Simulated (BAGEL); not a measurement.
**Cl2 (chlorine) at B3LYP/6-31G(d) (density fitting with qzvpp-jkfit, spherical functions)**

What is the energy change on altering one bond length of Cl2 (chlorine) at B3LYP/6-31G* (density fitting with qzvpp-jkfit, spherical functions)? 

The results are computed with BAGEL 1.2.2.

4 further runs of the same task are left out: 1 that didn't finish, 3 set aside as unsound or not needed. Runs told in other sessions of the task aren't counted.

**1. The molecule**

The species is Cl2 (2 atoms), meant as a singlet with charge 0. SMILES: `ClCl`. Geometry: relaxed at GFN2-xTB.

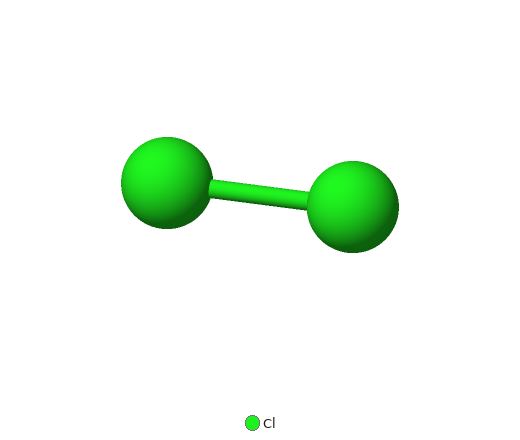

The structure, seen from a chosen angle (chlorine green).

**2. The energy at B3LYP/6-31G(d) (density fitting with qzvpp-jkfit, spherical functions)**

File dft.json:

```json
{ "bagel": [

{
  "title": "molecule",
  "basis": "6-31gs.json",
  "df_basis": "qzvpp-jkfit",
  "angstrom": "true",
  "geometry": [
    { "atom": "Cl", "xyz": [    0.859850,   -0.286310,    0.440860 ] },
    { "atom": "Cl", "xyz": [   -0.859850,    0.286310,   -0.440860 ] }
  ]
},
{ "title": "ks", "xc_func": "b3lyp", "charge": 0 },
{ "title": "print", "file": "orbitals.molden", "orbitals": "true" }

]}
```

The basis set 6-31G* is read from a file made from the Basis Set Exchange's data (not shown).

The run is started by

```sh
$ BAGEL_NUM_THREADS=1 BAGEL dft.json > dft.out
```

Log:

```text
* using 1 threads per process

  ===============================================================
  ===============================================================

  *** Geometry ***

  { "atom" : "Cl", "xyz" : [      1.624881,     -0.541047,      0.833105 ] },
  { "atom" : "Cl", "xyz" : [     -1.624881,      0.541047,     -0.833105 ] },

  Number of auxiliary basis functions:      256

  Since a DF basis is specified, we compute 2- and 3-index integrals:
    o Being stored without compression. Storage requirement is 0.003 GB

  Number of basis functions:       36
  Number of electrons      :       34

    * METHOD: MOLECULE                             0.04

  *** Kohn-Sham DFT ***

    * Removing 1746 points whose weight is below 1.00e-10
    * Grid points: 28066

  === Nuclear Repulsion ===
    75.8738341152

       - DIIS with orbital gradients will be used.

  === KS iteration (b3lyp / 6-31gs.json) ===
      0       -912.59124680          0.20082899           0.04
      1       -915.32114859          0.12810836           0.04
      2       -917.25858601          0.14582378           0.04
      3       -920.24585685          0.02088366           0.04
      4       -920.33684022          0.00363698           0.04
      5       -920.34247757          0.00069019           0.04
      6       -920.34266236          0.00004748           0.04
      7       -920.34266273          0.00000187           0.04
      8       -920.34266273          0.00000010           0.04
      9       -920.34266273          0.00000000           0.04
    * SCF iteration converged.

    * Permanent dipole moment:
           (    0.000000,    -0.000000,     0.000000) a.u.

    * METHOD: KS                                   0.42

    * METHOD: PRINT                                0.00

  ===============================================================
```

It took 0.71 s on 1 thread of Arm Neoverse V2, shared host; peak memory 0.14 GiB.

**3. The distorted shape at the same level**

File input.json:

```json
{ "bagel": [

{
  "title": "molecule",
  "basis": "6-31gs.json",
  "df_basis": "qzvpp-jkfit",
  "angstrom": "true",
  "geometry": [
    { "atom": "Cl", "xyz": [       1.117844,      -0.372216,       0.573138 ] },
    { "atom": "Cl", "xyz": [      -0.859850,       0.286310,      -0.440860 ] }
  ]
},

{
  "title": "ks",
  "xc_func": "b3lyp"
},

{
  "title": "print",
  "file": "orbitals.molden",
  "orbitals": "true"
}

]}
```

The basis set 6-31G* is read from a file made from the Basis Set Exchange's data (not shown).

The run is started by

```sh
$ BAGEL_NUM_THREADS=1 BAGEL input.json > input.out
```

Log:

```text
* using 1 threads per process

  ===============================================================
  ===============================================================

  *** Geometry ***

  { "atom" : "Cl", "xyz" : [      2.112419,     -0.703386,      1.083074 ] },
  { "atom" : "Cl", "xyz" : [     -1.624881,      0.541047,     -0.833105 ] },

  Number of auxiliary basis functions:      256

  Since a DF basis is specified, we compute 2- and 3-index integrals:
    o Being stored without compression. Storage requirement is 0.003 GB

  Number of basis functions:       36
  Number of electrons      :       34

    * METHOD: MOLECULE                             0.04

  *** Kohn-Sham DFT ***

    * Removing 1566 points whose weight is below 1.00e-10
    * Grid points: 28246

  === Nuclear Repulsion ===
    65.9759458270

       - DIIS with orbital gradients will be used.

  === KS iteration (b3lyp / 6-31gs.json) ===
      0       -913.84958042          0.17513298           0.04
      1       -917.91146921          0.10591489           0.04
      2       -918.97580875          0.09794044           0.04
      3       -920.30979761          0.00642522           0.04
      4       -920.32430480          0.00247043           0.04
      5       -920.32720946          0.00015623           0.04
      6       -920.32721205          0.00001194           0.04
      7       -920.32721208          0.00000018           0.04
      8       -920.32721208          0.00000001           0.04
    * SCF iteration converged.

    * Permanent dipole moment:
           (   -0.000000,     0.000000,    -0.000000) a.u.

    * METHOD: KS                                   0.39

    * METHOD: PRINT                                0.00

  ===============================================================
```

Wall time 0.68 s (1 thread of Arm Neoverse V2, shared host); peak memory 0.14 GiB.

**4. Results**

At B3LYP/6-31G* (density fitting with qzvpp-jkfit, spherical functions):

| quantity | value |
| --- | --- |
| first shape: total energy | -920.34266 Eh |
| first shape: dipole moment | 0.00 D |
| first shape: HOMO energy | -8.48 eV |
| first shape: LUMO energy | -3.64 eV |
| first shape: HOMO–LUMO gap | 4.83 eV |
| distorted shape: total energy | -920.32721 Eh |
| distorted shape: dipole moment | 0.00 D |
| distorted shape: HOMO energy | -9.00 eV |
| distorted shape: LUMO energy | -5.72 eV |
| distorted shape: HOMO–LUMO gap | 3.28 eV |
| energy change with the Cl1–Cl2 bond stretched from 2.016 to 2.318 Å | 0.420 eV |

**Reading.** With the Cl1–Cl2 bond stretched from 2.016 to 2.318 Å the energy rises by 0.42 eV (9.7 kcal/mol). The first shape isn't relaxed at this level, so the change isn't measured from a minimum.
